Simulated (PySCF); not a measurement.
C8H10NP (SMILES NP1Cc2ccccc2C1)

```
atom    x (Å)    y (Å)    z (Å)
   N   2.7670   0.2272   1.0107
   P   2.6914   0.5329  -0.6743
   C   1.5505  -0.8215  -1.3057
   C   0.1771  -0.4875  -0.7900
   C  -0.8836  -1.3797  -0.6307
   C  -2.1059  -0.9268  -0.1332
   C  -2.2708   0.4166   0.2046
   C  -1.2142   1.3143   0.0478
   C   0.0108   0.8658  -0.4466
   C   1.2410   1.7081  -0.6578
   H   3.5994  -0.2671   1.3127
   H   1.9341  -0.1408   1.4676
   H   1.9100  -1.8147  -0.9940
   H   1.5737  -0.8037  -2.4112
   H  -0.7536  -2.4336  -0.8915
   H  -2.9335  -1.6281  -0.0014
   H  -3.2272   0.7660   0.6013
   H  -1.3415   2.3655   0.3198
   H   1.2008   2.2285  -1.6318
   H   1.3910   2.4733   0.1185
```

Geometry: PBE0-D3(BJ)/def2-SVP.

Computed with B3LYP/def2-SVPD, SCF density, gas phase in PySCF 2.14.0.

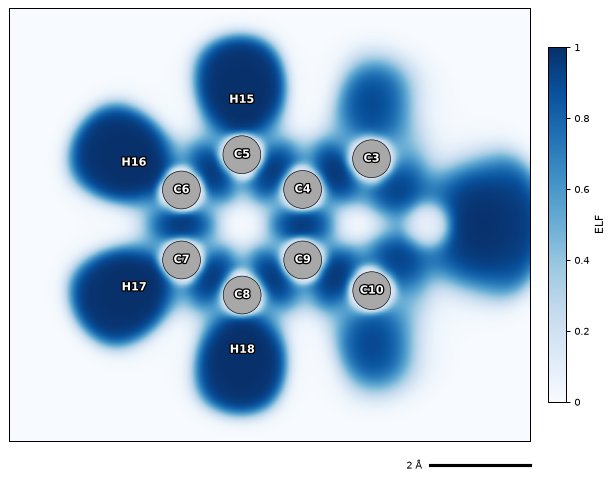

Figure 1. ELF on the plane of atoms C8, C9 and C10. Grey discs cover the atomic cores.

Interpret the plot.

Answer.
- The plane passes through C and H nuclei.
- C–C (1.40 Å): the ELF peaks at about 0.95 between the atoms, as expected for localised, covalent bonding.
- C–C (1.50 Å): the ELF peaks at about 0.95 between the atoms; localised, covalent bonding.
- C–H (1.09 Å): the ELF climbs to about 1 towards the hydrogen, as it does in any bond to H (an ordinary covalent bond to hydrogen).
- The ELF also peaks beside P2, away from the bonds: lone-pair regions.

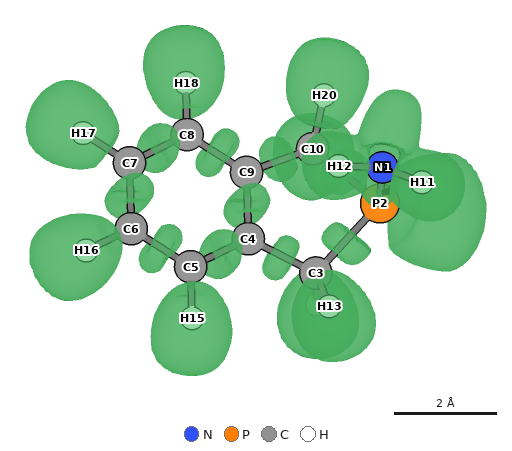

Figure 2. Isosurface of the ELF at 0.8 (green), seen at a tilt. Core shells and regions of very low density are left out.

Where are the electrons localised?

Answer. At this value the surface marks out eight regions between bonded C–C atoms (shared pairs), two regions between bonded C–P atoms (shared pairs), eight regions around hydrogen nuclei, one lobe on P, pointing away from the bonds (lone pairs) and one joined region spread over several atoms (H, N), in which their bonds and any lone pairs are merged. Profiles from the grid: P–N (1.71 Å): the ELF peaks at about 0.90 between the atoms; a shared but strongly polarised pair.

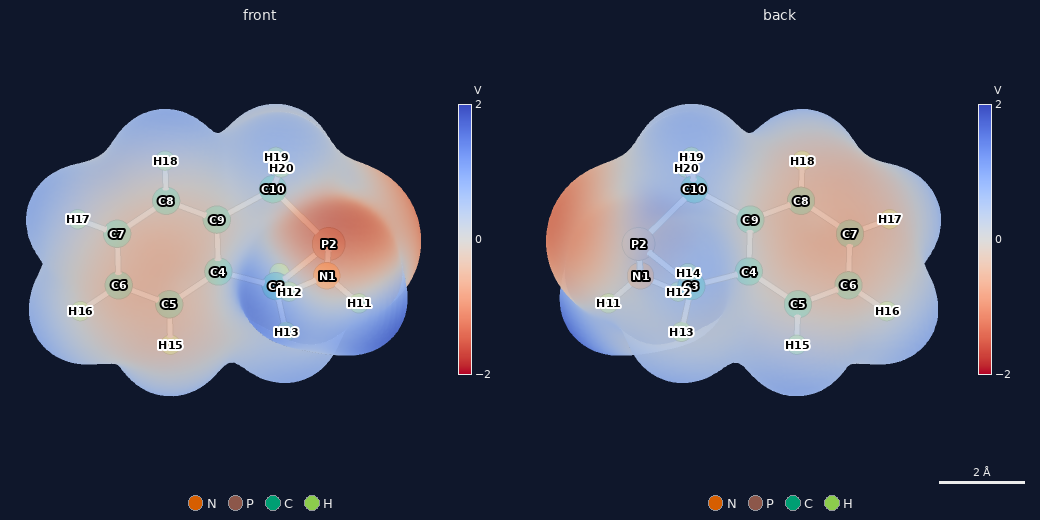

Figure 3. The molecular electrostatic potential painted on the density surface at 0.002 e/bohr³, seen from the front and from behind; the colour scale runs from red (negative) to blue (positive).

Describe the electrostatic potential map.

Answer. The most negative region (about −1.3 V) lies over N1, the most positive (about +1.5 V) over H11. N1 is a likely acceptor of a hydrogen bond.

What dipole moment does the calculation give?

Answer. Its dipole moment is 1.29 D.

The TDDFT B3LYP/def2-SVPD run behind this (20 atoms in its input) took 15 min (wall time) on one thread of Arm Neoverse N1, with a peak memory of 1.2 GiB. The host was shared with other jobs, which can slow a run.
